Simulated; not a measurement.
# Conductance against length: trans-(CH=CH)1 chain with thiolate ends, between Au (111) faces with adatoms, and longer members

Wanted: G and thermopower along the series, and a fit against length.

Main program and level: unnamed code; DFT PBE, plane waves, PAW; relaxation of a junction, electrodes held but for their tips, in the first sound run; inputs show where later runs differ.

### Step 1. The starting structure

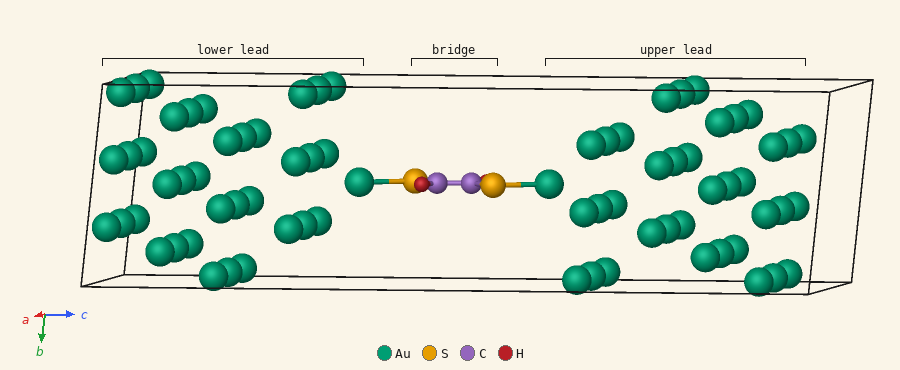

The starting structure, seen from the side, with the c axis across the page (gold teal, sulfur orange, carbon purple, hydrogen red).

The cell holds 80 atoms: 74 Au, 2 S, 2 C and 2 H. Cell: a = 8.825 Å, b = 8.825 Å, c = 28.792 Å, α = 90.0°, β = 90.0°, γ = 60.0°. Electrodes: Au (111) 3x3 face with an adatom; the apex atoms were set 7.512 Å apart; the free molecule is S/C=C/S. Regions: lower lead, 37 atoms (37 Au); bridge, 6 atoms (2 S, 2 C and 2 H); upper lead, 37 atoms (37 Au). The structure is stacked along c, and the current runs across the ab planes.

### Step 2. Relaxing the junction, 80 atoms, molecule oligoene 1, thiolate ends, units 1

The bridge and the electrodes' tips relax, while 72 atoms stay at the lead's spacing, so that the ends still repeat as a lead.

The input, input.yaml:

```yaml
crystal:
  lattice:
    - [8.8246926292, 0.0, 0.0]
    - [4.4123463146, 7.6424079975, 0.0]
    - [0.0, 0.0, 28.791690654]
  atoms:
    - { symbol: Au, position: [0.722222222, 0.722222222, 0.0] }
    - { symbol: Au, position: [0.722222222, 0.055555556, 0.0] }
    - { symbol: Au, position: [0.722222222, 0.388888889, 0.0] }
    - { symbol: Au, position: [0.055555556, 0.722222222, 0.0] }
    - { symbol: Au, position: [0.055555556, 0.055555556, 0.0] }
    - { symbol: Au, position: [0.055555556, 0.388888889, 0.0] }
    - { symbol: Au, position: [0.388888889, 0.722222222, 0.0] }
    - { symbol: Au, position: [0.388888889, 0.055555556, 0.0] }
    - { symbol: Au, position: [0.388888889, 0.388888889, 0.0] }
    - { symbol: Au, position: [0.833333333, 0.833333333, 0.083419107] }
    - { symbol: Au, position: [0.833333333, 0.166666667, 0.083419107] }
    - { symbol: Au, position: [0.833333333, 0.5, 0.083419107] }
    - { symbol: Au, position: [0.166666667, 0.833333333, 0.083419107] }
    - { symbol: Au, position: [0.166666667, 0.166666667, 0.083419107] }
    - { symbol: Au, position: [0.166666667, 0.5, 0.083419107] }
    - { symbol: Au, position: [0.5, 0.833333333, 0.083419107] }
    - { symbol: Au, position: [0.5, 0.166666667, 0.083419107] }
    - { symbol: Au, position: [0.5, 0.5, 0.083419107] }
    - { symbol: Au, position: [0.944444444, 0.944444444, 0.166838214] }
    - { symbol: Au, position: [0.944444444, 0.277777778, 0.166838214] }
    - { symbol: Au, position: [0.944444444, 0.611111111, 0.166838214] }
    - { symbol: Au, position: [0.277777778, 0.944444444, 0.166838214] }
    - { symbol: Au, position: [0.277777778, 0.277777778, 0.166838214] }
    - { symbol: Au, position: [0.277777778, 0.611111111, 0.166838214] }
    - { symbol: Au, position: [0.611111111, 0.944444444, 0.166838214] }
    - { symbol: Au, position: [0.611111111, 0.277777778, 0.166838214] }
    - { symbol: Au, position: [0.611111111, 0.611111111, 0.166838214] }
    - { symbol: Au, position: [0.055555556, 0.055555556, 0.250257321] }
    - { symbol: Au, position: [0.055555556, 0.388888889, 0.250257321] }
    - { symbol: Au, position: [0.055555556, 0.722222222, 0.250257321] }
    - { symbol: Au, position: [0.388888889, 0.055555556, 0.250257321] }
    - { symbol: Au, position: [0.388888889, 0.388888889, 0.250257321] }
    - { symbol: Au, position: [0.388888889, 0.722222222, 0.250257321] }
    - { symbol: Au, position: [0.722222222, 0.055555556, 0.250257321] }
    - { symbol: Au, position: [0.722222222, 0.388888889, 0.250257321] }
    - { symbol: Au, position: [0.722222222, 0.722222222, 0.250257321] }
    - { symbol: Au, position: [0.5, 0.5, 0.32783709] }
    - { symbol: S, position: [0.361583927, 0.500002382, 0.396574138] }
    - { symbol: C, position: [0.51139971, 0.500002526, 0.435312341] }
    - { symbol: C, position: [0.488597745, 0.500002905, 0.481268561] }
    - { symbol: S, position: [0.63841345, 0.500003097, 0.520006777] }
    - { symbol: H, position: [0.625290992, 0.50000251, 0.420982188] }
    - { symbol: H, position: [0.374706189, 0.500003266, 0.495598697] }
    - { symbol: Au, position: [0.5, 0.5, 0.588743803] }
    - { symbol: Au, position: [0.277777778, 0.277777778, 0.666323572] }
    - { symbol: Au, position: [0.277777778, 0.611111111, 0.666323572] }
    - { symbol: Au, position: [0.277777778, 0.944444444, 0.666323572] }
    - { symbol: Au, position: [0.611111111, 0.277777778, 0.666323572] }
    - { symbol: Au, position: [0.611111111, 0.611111111, 0.666323572] }
    - { symbol: Au, position: [0.611111111, 0.944444444, 0.666323572] }
    - { symbol: Au, position: [0.944444444, 0.277777778, 0.666323572] }
    - { symbol: Au, position: [0.944444444, 0.611111111, 0.666323572] }
    - { symbol: Au, position: [0.944444444, 0.944444444, 0.666323572] }
    - { symbol: Au, position: [0.388888889, 0.388888889, 0.749742679] }
    - { symbol: Au, position: [0.388888889, 0.722222222, 0.749742679] }
    - { symbol: Au, position: [0.388888889, 0.055555556, 0.749742679] }
    - { symbol: Au, position: [0.722222222, 0.388888889, 0.749742679] }
    - { symbol: Au, position: [0.722222222, 0.722222222, 0.749742679] }
    - { symbol: Au, position: [0.722222222, 0.055555556, 0.749742679] }
    - { symbol: Au, position: [0.055555556, 0.388888889, 0.749742679] }
    - { symbol: Au, position: [0.055555556, 0.722222222, 0.749742679] }
    - { symbol: Au, position: [0.055555556, 0.055555556, 0.749742679] }
    - { symbol: Au, position: [0.5, 0.5, 0.833161786] }
    - { symbol: Au, position: [0.5, 0.833333333, 0.833161786] }
    - { symbol: Au, position: [0.5, 0.166666667, 0.833161786] }
    - { symbol: Au, position: [0.833333333, 0.5, 0.833161786] }
    - { symbol: Au, position: [0.833333333, 0.833333333, 0.833161786] }
    - { symbol: Au, position: [0.833333333, 0.166666667, 0.833161786] }
    - { symbol: Au, position: [0.166666667, 0.5, 0.833161786] }
    - { symbol: Au, position: [0.166666667, 0.833333333, 0.833161786] }
    - { symbol: Au, position: [0.166666667, 0.166666667, 0.833161786] }
    - { symbol: Au, position: [0.611111111, 0.611111111, 0.916580893] }
    - { symbol: Au, position: [0.611111111, 0.944444444, 0.916580893] }
    - { symbol: Au, position: [0.611111111, 0.277777778, 0.916580893] }
    - { symbol: Au, position: [0.944444444, 0.611111111, 0.916580893] }
    - { symbol: Au, position: [0.944444444, 0.944444444, 0.916580893] }
    - { symbol: Au, position: [0.944444444, 0.277777778, 0.916580893] }
    - { symbol: Au, position: [0.277777778, 0.611111111, 0.916580893] }
    - { symbol: Au, position: [0.277777778, 0.944444444, 0.916580893] }
    - { symbol: Au, position: [0.277777778, 0.277777778, 0.916580893] }
kpoints:
  mp_grid: { grid: [2, 2, 1] }
scf:
  occupations: { method: fermi_dirac, width: 0.1 }
hamiltonian:
  xc: pbe
relax:
  constraints:
    - { sites: [0, 1, 2, 3, 4, 5, 6, 7, 8, 9, 10, 11, 12, 13, 14, 15, 16, 17, 18, 19, 20, 21, 22, 23, 24, 25, 26, 27, 28, 29, 30, 31, 32, 33, 34, 35, 44, 45, 46, 47, 48, 49, 50, 51, 52, 53, 54, 55, 56, 57, 58, 59, 60, 61, 62, 63, 64, 65, 66, 67, 68, 69, 70, 71, 72, 73, 74, 75, 76, 77, 78, 79] }
  f_tol: 0.05
  max_steps: 35
```

On the command line:

```
$ dft run input.yaml --threads 16 --pin off --max-ram 61440MiB --backend cuda --events-out ev --progress --plain --runs-dir out --max-vram 78GiB
```

Numbers of over 12 decimals in the logs are rounded to 6 here.

The log of the run:

```text
Warning: the atoms were moved onto the symmetric positions of the space group found under crystal.symmetry.tolerance 1.0e-5 (fractional; no operation is sought that the atoms, as they stand in a round, miss by more than twice it, and no atom is moved by as much as it), and the run uses the moved positions. Before a round's move an operation carried an atom to 4.10e-5 Å from where it should land, the largest such dist [...]
[...]
SCF 1 converged in 11 iterations: F = -975379.032278 eV  dr2 = 1.60e-5
[...]
relax step   2: F+E_penalty+E_count = -975379.06241554 eV  Δ(F+E_penalty+E_count) = -3.014e-2 eV  max|allowed force component| = 1.239e0 eV/Å  Δτ_max = 0.1911 Å  (7 SCF iters, dr2 threshold 1.00e-4 eV, accepted)
[...]
SCF 4 converged in 5 iterations: F = -975379.197279 eV  dr2 = 1.35e-5
[...]
relax step   5: F+E_penalty+E_count = -975379.20013327 eV  Δ(F+E_penalty+E_count) = -2.854e-3 eV  max|allowed force component| = 1.224e-1 eV/Å  Δτ_max = 0.0663 Å  (8 SCF iters, accepted)
[...]
SCF 7 converged in 9 iterations: F = -975379.196216 eV  dr2 = 4.04e-8
[...]
relax step   8: F+E_penalty+E_count = -975379.20305870 eV  Δ(F+E_penalty+E_count) = -1.095e-3 eV  max|allowed force component| = 5.019e-2 eV/Å  Δτ_max = 0.0610 Å  (9 SCF iters, accepted)
[...]
relax step  11: F+E_penalty+E_count = -975379.20363413 eV  Δ(F+E_penalty+E_count) = -5.754e-4 eV  max|allowed force component| = 3.210e-2 eV/Å  Δτ_max = 0.0239 Å  (7 SCF iters, accepted)
[...]
SCF 13 converged in 8 iterations: F = -975379.204945 eV  dr2 = 5.52e-8
[...]
relax step  14: F+E_penalty+E_count = -975379.20544048 eV  Δ(F+E_penalty+E_count) = -4.956e-4 eV  max|allowed force component| = 6.055e-2 eV/Å  Δτ_max = 0.0181 Å  (4 SCF iters, dr2 threshold 3.44e-6 eV, accepted)
[...]
SCF converged after 7 iterations
[...]
- { symbol: Au, position: [0.277777778, 0.944444, 0.166838] }
    - { symbol: Au, position: [0.277777778, 0.277778, 0.166838] }
    - { symbol: Au, position: [0.277778, 0.611111, 0.166838] }
    - { symbol: Au, position: [0.611111111, 0.944444, 0.166838] }
    - { symbol: Au, position: [0.611111111, 0.277778, 0.166838] }
    - { symbol: Au, position: [0.611111111, 0.611111, 0.166838] }
    - { symbol: Au, position: [0.055556, 0.055556, 0.250257] }
    - { symbol: Au, position: [0.055556, 0.388889, 0.250257] }
    - { symbol: Au, position: [0.055556, 0.722222, 0.250257] }
    - { symbol: Au, position: [0.388889, 0.055556, 0.250257] }
    - { symbol: Au, position: [0.388889, 0.388889, 0.250257] }
    - { symbol: Au, position: [0.388889, 0.722222, 0.250257] }
    - { symbol: Au, position: [0.722222, 0.055556, 0.250257] }
    - { symbol: Au, position: [0.722222, 0.388889, 0.250257] }
    - { symbol: Au, position: [0.722222, 0.722222, 0.250257] }
    - { symbol: Au, position: [0.499817, 0.499870, 0.324530] }
    - { symbol: S, position: [0.418165, 0.441407, 0.394352] }
    - { symbol: C, position: [0.514062, 0.506035, 0.435104] }
    - { symbol: C, position: [0.485938, 0.493965, 0.481477] }
    - { symbol: S, position: [0.581835, 0.558593, 0.522229] }
    - { symbol: H, position: [0.598889, 0.557002, 0.424438] }
    - { symbol: H, position: [0.401111, 0.442998, 0.492142] }
    - { symbol: Au, position: [0.500183, 0.500130, 0.592051] }
    - { symbol: Au, position: [0.277777778, 0.277778, 0.666324] }
    - { symbol: Au, position: [0.277778, 0.611111, 0.666324] }
    - { symbol: Au, position: [0.277777778, 0.944444, 0.666324] }
    - { symbol: Au, position: [0.611111111, 0.277778, 0.666324] }
    - { symbol: Au, position: [0.611111111, 0.611111, 0.666324] }
    - { symbol: Au, position: [0.611111111, 0.944444, 0.666324] }
    - { symbol: Au, position: [0.944444444, 0.277778, 0.666324] }
    - { symbol: Au, position: [0.944444, 0.611111, 0.666324] }
    - { symbol: Au, position: [0.944444, 0.944444, 0.666324] }
    - { symbol: Au, position: [0.388889, 0.388889, 0.749743] }
    - { symbol: Au, position: [0.388889, 0.722222, 0.749743] }
    - { symbol: Au, position: [0.388889, 0.055556, 0.749743] }
    - { symbol: Au, position: [0.722222, 0.388889, 0.749743] }
    - { symbol: Au, position: [0.722222, 0.722222, 0.749743] }
    - { symbol: Au, position: [0.722222, 0.055556, 0.749743] }
    - { symbol: Au, position: [0.055556, 0.388889, 0.749743] }
    - { symbol: Au, position: [0.055556, 0.722222, 0.749743] }
    - { symbol: Au, position: [0.055556, 0.055556, 0.749743] }
    - { symbol: Au, position: [0.5, 0.500000, 0.833162] }
    - { symbol: Au, position: [0.5, 0.833333, 0.833162] }
    - { symbol: Au, position: [0.5, 0.166667, 0.833162] }
    - { symbol: Au, position: [0.833333, 0.500000, 0.833162] }
    - { symbol: Au, position: [0.833333, 0.833333, 0.833162] }
    - { symbol: Au, position: [0.833333, 0.166667, 0.833162] }
    - { symbol: Au, position: [0.166666667, 0.500000, 0.833162] }
    - { symbol: Au, position: [0.166667, 0.833333, 0.833162] }
    - { symbol: Au, position: [0.166666667, 0.166667, 0.833162] }
    - { symbol: Au, position: [0.611111111, 0.611111, 0.916581] }
    - { symbol: Au, position: [0.611111111, 0.944444, 0.916581] }
    - { symbol: Au, position: [0.611111111, 0.277778, 0.916581] }
    - { symbol: Au, position: [0.944444, 0.611111, 0.916581] }
    - { symbol: Au, position: [0.944444, 0.944444, 0.916581] }
    - { symbol: Au, position: [0.944444444, 0.277778, 0.916581] }
    - { symbol: Au, position: [0.277778, 0.611111, 0.916581] }
    - { symbol: Au, position: [0.277777778, 0.944444, 0.916581] }
    - { symbol: Au, position: [0.277777778, 0.277778, 0.916581] }
```

It took 26 s on 1 × NVIDIA GB200 with 16 threads of Arm Neoverse V2, shared host; peak memory 1.9 GiB; 77 s of CPU time.

Relaxation path:

| step | energy less that of the first step (eV) | largest force component (eV/Å) |
| --- | --- | --- |
| 1 | 0.0000 | 1.4198 |
| 2 | -0.0301 | 1.2390 |
| 3 | -0.1490 | 0.5261 |
| 4 | -0.1650 | 0.0766 |
| 5 | -0.1679 | 0.1224 |
| 6 | -0.1697 | 0.0322 |
| 7 | -0.1639 | 0.3137 |
| 8 | -0.1708 | 0.0502 |
| 9 | -0.1705 | 0.1786 |
| 10 | -0.1708 | 0.1447 |
| 11 | -0.1714 | 0.0321 |
| 12 | -0.1722 | 0.0218 |
| 13 | -0.1727 | 0.0865 |
| 14 | -0.1732 | 0.0605 |
| 15 | -0.1737 | 0.0441 |

Relaxation steps 7, 9, 10 were tried and not accepted.

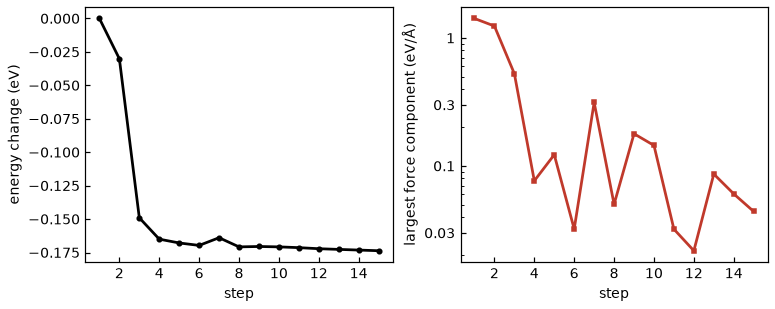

Energy and largest force along the relaxation.

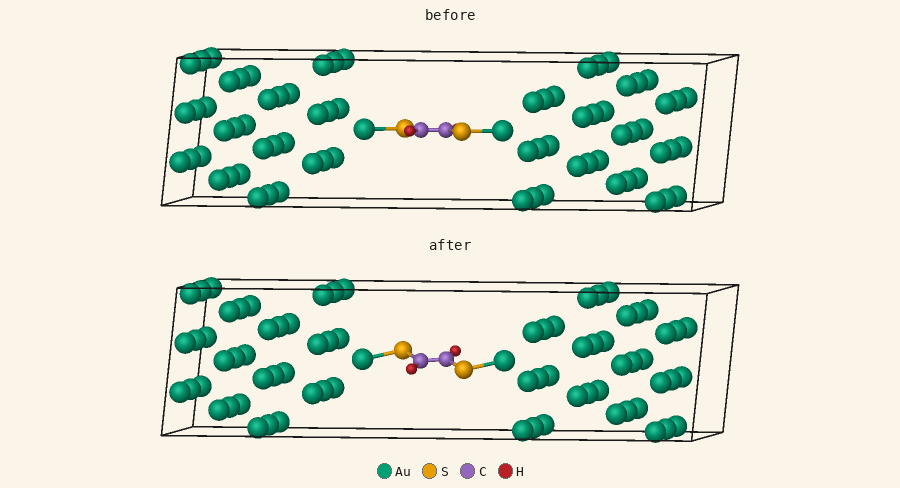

The structure before and after the relaxation, drawn at the same scale.

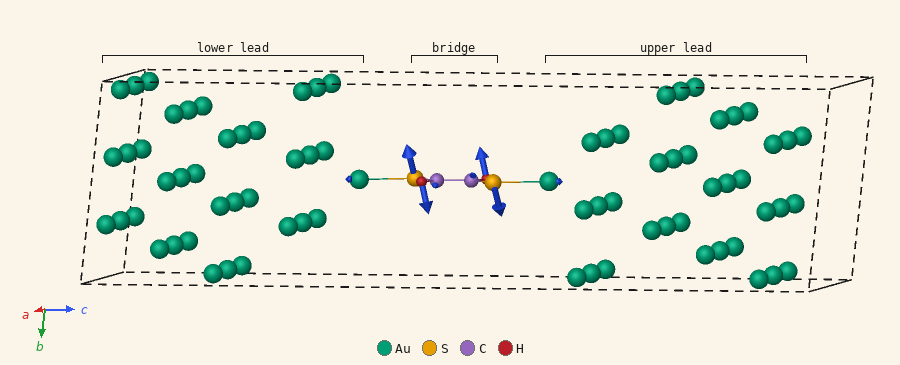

Displacements in the relaxation, exaggerated; the longest in the cell stands for 0.51 Å.

The atoms that moved most (Å):

| atom | dx | dy | dz | length |
| --- | --- | --- | --- | --- |
| S38 | 0.241 | -0.448 | -0.064 | 0.512 |
| S41 | -0.241 | 0.448 | 0.064 | 0.512 |
| H43 | -0.019 | -0.436 | -0.100 | 0.447 |
| H42 | 0.019 | 0.436 | 0.100 | 0.447 |
| Au44 | 0.002 | 0.001 | 0.095 | 0.095 |
| Au37 | -0.002 | -0.001 | -0.095 | 0.095 |
| C40 | -0.050 | -0.046 | 0.006 | 0.068 |
| C39 | 0.050 | 0.046 | -0.006 | 0.068 |

Numbers from this step:

```yaml
energy_at_zero_smearing: -975378.5582 eV
```

The largest force component on a free atom ends at 0.044 eV/Å, under the limit of 0.05. The apex atoms end 7.70 Å apart, and their nearest bridge atoms lie at 2.28 Å (Au–S) and 2.28 Å (Au–S).

(Continued in part 2 of 5.)

[Logs are printed without paths, hosts, clocks, repeated set-up lines and the standing remarks that a program may print on its own settings, such as how far it seeks lower states.]

[Hosts, paths, dates, database ids (printed as entryN), source tags and the programs' standing remarks are cut or masked in the printed files.]
